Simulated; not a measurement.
**C2H4Al: geometry relaxation**

The run: geometry relaxation of C2H4Al, multiplicity 2. Method and program: r2SCAN/def2-SVP, UKS.

Figures and captions count atoms from 1; the log counts them from 0 in places.

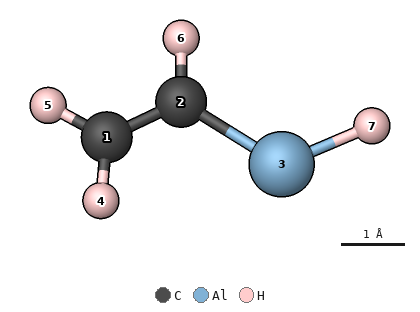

**Figure 1.** The input geometry (ball-and-stick view, seen at a tilt; atoms are numbered from 1 in the order of the input). Sticks mark near contacts. Bond lengths as drawn: Al–C 1.94 Å, Al–H 1.59 Å, C–C 1.34 Å and C–H 1.09 Å.

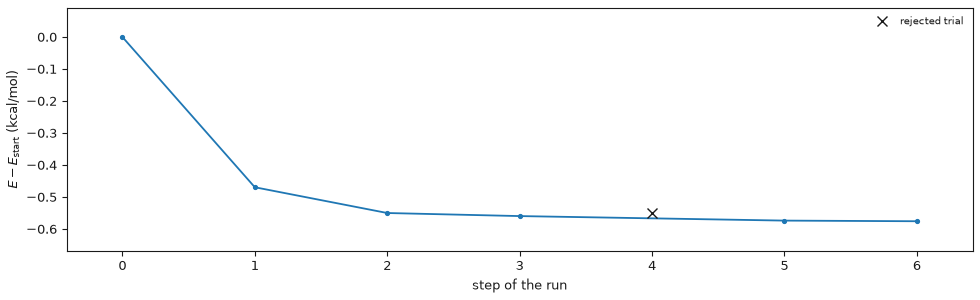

**Figure 2.** Progress of the relaxation, step by step (the first geometry is step 0 here and step 1 in the log).

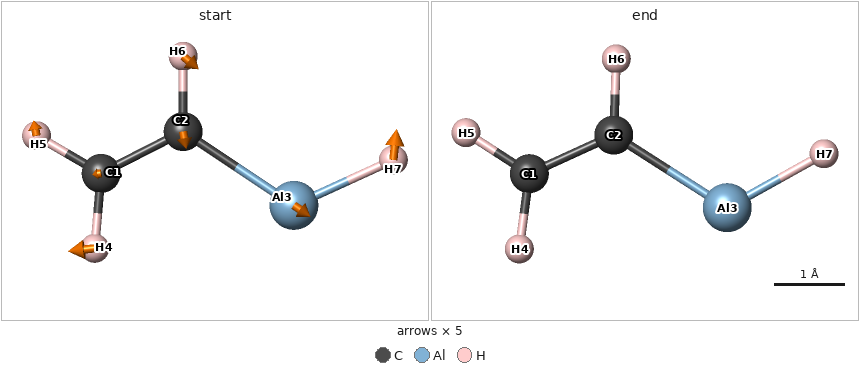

**Figure 3.** Before (left) and after (right) the relaxation, at one scale (ball-and-stick view, seen on its broad side). The orange arrows give the displacements, magnified 5 times. The atom that moves furthest after the best rigid fit is H7 (0.090 Å). By element the largest moves are H 0.090 Å, Al 0.059 Å, C 0.052 Å. Distances before and after: C2–Al3 1.938 → 1.961 Å, Al3–H7 1.588 → 1.608 Å, C1–C2 1.337 → 1.348 Å, C1–H4 1.089 → 1.099 Å. Among the angles that change: C1–C2–Al3 119.6° → 123.1°, C2–Al3–H7 122.1° → 118.6°, Al3–C2–H6 123.7° → 120.7°. The energy falls by 0.58 kcal/mol in 6 geometry steps. Largest force component: 0.35 eV/Å at the start, 0.0022 eV/Å at the end. The line search rejected the trial step at point 4 (counted from 0) and went back. (Atoms are counted from 1 in the order of the input.)

These pictures come from the run below.

The input:
```yaml
crystal:
  periodic: [false, false, false]
  atoms:
    - {symbol: C, position_ang: [-1.029900, 0.829200, -0.357000]}
    - {symbol: C, position_ang: [0.199000, 0.651000, 0.138100]}
    - {symbol: Al, position_ang: [0.930800, -1.139300, 0.262000]}
    - {symbol: H, position_ang: [-1.636900, -0.008600, -0.695500]}
    - {symbol: H, position_ang: [-1.495000, 1.809300, -0.451900]}
    - {symbol: H, position_ang: [0.735600, 1.546100, 0.452700]}
    - {symbol: H, position_ang: [2.384000, -1.417900, 0.837700]}
basis:
  gaussian:
    orbitals: def2-SVP
magnetization:
  spin_polarized: true
  initial_magnetization: 1
hamiltonian:
  xc: r2scan
relax: {}
```

Launch command:
```bash
dft run input.yaml --threads 1 --pin off --max-ram 3480MiB --events-out events.jsonl --progress --plain --runs-dir runs
```

The program's output:
```
The last accepted step is kept in runs//last_step.txt (removed where the run ends without a failure and the disk answers)
Functional definition: r2SCAN
  name "r2SCAN"
  parameter k0 = 0.174
  parameter k1 = 0.065
  parameter a1 = 4.9479
  exchange = r2scan_x(k0 = k0, k1 = k1, a1 = a1)
  correlation = r2scan_c
741 factors; their error is unknown
mean field evaluation 1: about -8710.1633 eV, gradient 4.8e1 eV
mean field evaluation 2: about -8591.0329 eV, gradient 1.2e2 eV
mean field evaluation 4: about -8727.7814 eV, gradient 5.1e0 eV
mean field evaluation 8: about -8728.0187 eV, gradient 1.9e-1 eV
mean field evaluation 16: about -8727.9797 eV, gradient 9.4e-4 eV
mean field -8727.97969669 eV, -320.7473378163 hartree, gradient 8.5e-5 eV, S^2 0.752062; 0 other end points of the search recorded, 0 dependent functions left out
the calculation of the forces begins
reference -8727.97971024 eV, -320.7473383143 hartree; 15, 14 occupied and 51, 52 virtual orbitals, 741 factors
relax step   1: F+E_penalty+E_count = -8727.97969669 eV  Δ(F+E_penalty+E_count) = +0.000e0 eV  max|allowed force component| = 3.471e-1 eV/Å  Δτ_max = 0.0000 Å  (34 SCF iters, accepted)
these checks for a lower state are left out or cut short: starts, cluster_reference, orbital_swaps, neighbouring_geometries, increment
741 factors; their error is unknown
mean field -8728.00005525 eV, -320.7480859797 hartree, gradient 1.3e-5 eV, S^2 0.752178; 0 other end points of the search recorded, 0 dependent functions left out
the calculation of the forces begins
reference -8728.00006880 eV, -320.7480864773 hartree; 15, 14 occupied and 51, 52 virtual orbitals, 741 factors
relax step   2: F+E_penalty+E_count = -8728.00005525 eV  Δ(F+E_penalty+E_count) = -2.036e-2 eV  max|allowed force component| = 1.351e-1 eV/Å  Δτ_max = 0.0339 Å  (39 SCF iters, accepted)
these checks for a lower state are left out or cut short: starts, cluster_reference, orbital_swaps, neighbouring_geometries, increment
741 factors; their error is unknown
mean field evaluation 32: about -8728.0035 eV, gradient 8.7e-4 eV
mean field -8728.00354698 eV, -320.7482142982 hartree, gradient 2.6e-5 eV, S^2 0.752226; 0 other end points of the search recorded, 0 dependent functions left out
the calculation of the forces begins
reference -8728.00356052 eV, -320.7482147957 hartree; 15, 14 occupied and 51, 52 virtual orbitals, 741 factors
relax step   3: F+E_penalty+E_count = -8728.00354698 eV  Δ(F+E_penalty+E_count) = -3.492e-3 eV  max|allowed force component| = 9.542e-2 eV/Å  Δτ_max = 0.0289 Å  (38 SCF iters, accepted)
these checks for a lower state are left out or cut short: starts, cluster_reference, orbital_swaps, neighbouring_geometries, increment
741 factors; their error is unknown
mean field -8728.00396229 eV, -320.7482295606 hartree, gradient 2.6e-5 eV, S^2 0.752221; 0 other end points of the search recorded, 0 dependent functions left out
the calculation of the forces begins
reference -8728.00397582 eV, -320.7482300579 hartree; 15, 14 occupied and 51, 52 virtual orbitals, 741 factors
relax step   4: F+E_penalty+E_count = -8728.00396229 eV  Δ(F+E_penalty+E_count) = -4.153e-4 eV  max|allowed force component| = 8.015e-2 eV/Å  Δτ_max = 0.0147 Å  (39 SCF iters, accepted)
these checks for a lower state are left out or cut short: starts, cluster_reference, orbital_swaps, neighbouring_geometries, increment
741 factors; their error is unknown
mean field -8728.00361068 eV, -320.7482166391 hartree, gradient 1.1e-5 eV, S^2 0.752216; 0 other end points of the search recorded, 0 dependent functions left out
the calculation of the forces begins
reference -8728.00362422 eV, -320.7482171367 hartree; 15, 14 occupied and 51, 52 virtual orbitals, 741 factors
relax step   5: F+E_penalty+E_count = -8728.00361068 eV  Δ(F+E_penalty+E_count) = +3.516e-4 eV  max|allowed force component| = 9.177e-2 eV/Å  Δτ_max = 0.0267 Å  (37 SCF iters, rejected (line search))
these checks for a lower state are left out or cut short: starts, cluster_reference, orbital_swaps, neighbouring_geometries, increment
741 factors; their error is unknown
mean field -8728.00457450 eV, -320.7482520590 hartree, gradient 1.5e-5 eV, S^2 0.752217; 0 other end points of the search recorded, 0 dependent functions left out
the calculation of the forces begins
reference -8728.00458804 eV, -320.7482525565 hartree; 15, 14 occupied and 51, 52 virtual orbitals, 741 factors
relax step   6: F+E_penalty+E_count = -8728.00457450 eV  Δ(F+E_penalty+E_count) = -6.122e-4 eV  max|allowed force component| = 4.013e-2 eV/Å  Δτ_max = 0.0134 Å  (38 SCF iters, accepted)
these checks for a lower state are left out or cut short: starts, cluster_reference, orbital_swaps, neighbouring_geometries, increment
741 factors; their error is unknown
mean field -8728.00466062 eV, -320.7482552237 hartree, gradient 1.3e-5 eV, S^2 0.752216; 0 other end points of the search recorded, 0 dependent functions left out
the calculation of the forces begins
reference -8728.00467416 eV, -320.7482557212 hartree; 15, 14 occupied and 51, 52 virtual orbitals, 741 factors
relax step   7: F+E_penalty+E_count = -8728.00466062 eV  Δ(F+E_penalty+E_count) = -8.612e-5 eV  max|allowed force component| = 2.228e-3 eV/Å  Δτ_max = 0.0055 Å  (33 SCF iters, accepted)
741 factors; their error is unknown
mean field evaluation 64: about -8710.2078 eV, gradient 4.7e1 eV
mean field -8728.00466062 eV, -320.7482552237 hartree, gradient 1.3e-5 eV, S^2 0.752216; 1 other end points of the search recorded, 0 dependent functions left out
the calculation of the forces begins
reference -8728.00467416 eV, -320.7482557212 hartree; 15, 14 occupied and 51, 52 virtual orbitals, 741 factors
Total energy: -8728.00467416 eV, -320.7482557212 hartree
Atom 0 at    -1.052053     0.840771    -0.364953 Å, force     0.001355     0.000999     0.000148 eV/Å
Atom 1 at     0.181256     0.604145     0.125526 Å, force     0.000309    -0.002229    -0.000106 eV/Å
Atom 2 at     0.952279    -1.193785     0.264344 Å, force     0.000235     0.000226     0.000332 eV/Å
Atom 3 at    -1.702370     0.028629    -0.718686 Å, force    -0.000240     0.000858     0.000002 eV/Å
Atom 4 at    -1.479398     1.850816    -0.440840 Å, force    -0.001552     0.000083    -0.000241 eV/Å
Atom 5 at     0.752590     1.489233     0.453701 Å, force    -0.000166    -0.000300    -0.000161 eV/Å
Atom 6 at     2.435296    -1.350008     0.867009 Å, force     0.000059     0.000363     0.000027 eV/Å
Dipole moment:    -0.163955     0.098257    -0.058447 e Å
```

Trajectory as extended XYZ (Å, eV, eV/Å), 7 frames, from step=1 to step=7:
```
7
Properties=species:S:1:pos:R:3:forces:R:3 step=1 energy=-8727.97970
C    -1.0299    0.8292   -0.3570   -0.3092   0.1122  -0.1180
C     0.1990    0.6510    0.1381    0.3471  -0.1997   0.1243
Al    0.9308   -1.1393    0.2620   -0.0928  -0.3392  -0.0730
H    -1.6369   -0.0086   -0.6955   -0.2350  -0.2697  -0.1248
H    -1.4950    1.8093   -0.4519   -0.1686   0.3377  -0.0365
H     0.7356    1.5461    0.4527    0.2127   0.3446   0.1243
H     2.3840   -1.4179    0.8377    0.2457   0.0141   0.1038
7
Properties=species:S:1:pos:R:3:forces:R:3 step=2 energy=-8728.00006
C    -1.0394    0.8342   -0.3606   -0.0179   0.0515  -0.0007
C     0.1974    0.6374    0.1359   -0.0482  -0.0493  -0.0233
Al    0.9342   -1.1651    0.2606    0.0493  -0.1351   0.0069
H    -1.6629    0.0003   -0.7049   -0.0554  -0.0572  -0.0307
H    -1.4966    1.8272   -0.4512   -0.0336   0.0855  -0.0051
H     0.7459    1.5343    0.4562    0.0661   0.0893   0.0347
H     2.4089   -1.3985    0.8500    0.0397   0.0153   0.0182
7
Properties=species:S:1:pos:R:3:forces:R:3 step=3 energy=-8728.00355
C    -1.0469    0.8383   -0.3620    0.0403   0.0112   0.0054
C     0.1905    0.6221    0.1324   -0.0954  -0.0083  -0.0484
Al    0.9426   -1.1842    0.2626    0.0473   0.0055   0.0198
H    -1.6832    0.0133   -0.7141    0.0088   0.0203   0.0165
H    -1.4918    1.8410   -0.4466    0.0174  -0.0166   0.0061
H     0.7505    1.5164    0.4543    0.0032  -0.0193   0.0086
H     2.4259   -1.3772    0.8595   -0.0215   0.0071  -0.0080
7
Properties=species:S:1:pos:R:3:forces:R:3 step=4 energy=-8728.00396
C    -1.0481    0.8382   -0.3621    0.0378   0.0253   0.0020
C     0.1881    0.6157    0.1309   -0.0801  -0.0093  -0.0458
Al    0.9422   -1.1874    0.2622    0.0527  -0.0117   0.0201
H    -1.6880    0.0176   -0.7165    0.0009   0.0097   0.0163
H    -1.4871    1.8431   -0.4438    0.0051  -0.0047   0.0015
H     0.7547    1.5052    0.4541   -0.0065  -0.0024   0.0105
H     2.4258   -1.3626    0.8612   -0.0098  -0.0069  -0.0045
7
Properties=species:S:1:pos:R:3:forces:R:3 step=5 energy=-8728.00361 accepted=F
C    -1.0515    0.8424   -0.3733   -0.0130  -0.0083   0.0918
C     0.1808    0.6016    0.1190   -0.0140   0.0140   0.0309
Al    0.9559   -1.1933    0.2642   -0.0029  -0.0283  -0.0056
H    -1.7109    0.0307   -0.7126    0.0376   0.0188  -0.0490
H    -1.4785    1.8536   -0.4417    0.0106  -0.0142  -0.0120
H     0.7527    1.4818    0.4611   -0.0093   0.0080  -0.0538
H     2.4390   -1.3470    0.8693   -0.0089   0.0099  -0.0024
7
Properties=species:S:1:pos:R:3:forces:R:3 step=6 energy=-8728.00458
C    -1.0506    0.8399   -0.3641    0.0125  -0.0001   0.0007
C     0.1835    0.6068    0.1272   -0.0401   0.0152  -0.0182
Al    0.9495   -1.1917    0.2641    0.0212  -0.0134   0.0072
H    -1.6984    0.0257   -0.7182    0.0008   0.0048   0.0049
H    -1.4807    1.8488   -0.4414    0.0001  -0.0032  -0.0003
H     0.7514    1.4946    0.4533    0.0102  -0.0025   0.0076
H     2.4330   -1.3542    0.8652   -0.0047  -0.0009  -0.0019
7
Properties=species:S:1:pos:R:3:forces:R:3 step=7 energy=-8728.00466
C    -1.0521    0.8408   -0.3650    0.0014   0.0010   0.0001
C     0.1813    0.6041    0.1255    0.0003  -0.0022  -0.0001
Al    0.9523   -1.1938    0.2643    0.0002   0.0002   0.0003
H    -1.7024    0.0286   -0.7187   -0.0002   0.0009   0.0000
H    -1.4794    1.8508   -0.4408   -0.0016   0.0001  -0.0002
H     0.7526    1.4892    0.4537   -0.0002  -0.0003  -0.0002
H     2.4353   -1.3500    0.8670    0.0001   0.0004   0.0000
```

Results in brief:

```tsv
quantity	value
outcome	converged
total energy	−320.748256 hartree
basis functions	66
largest force	0.002 eV/Å
⟨S²⟩	0.752
SCF solution under orbital rotations	stable
dipole moment	0.96 D
hardware	1 thread of Arm Neoverse V1, 24 GiB of memory available, shared host
wall time	42 s
peak memory	0.16 GiB
```
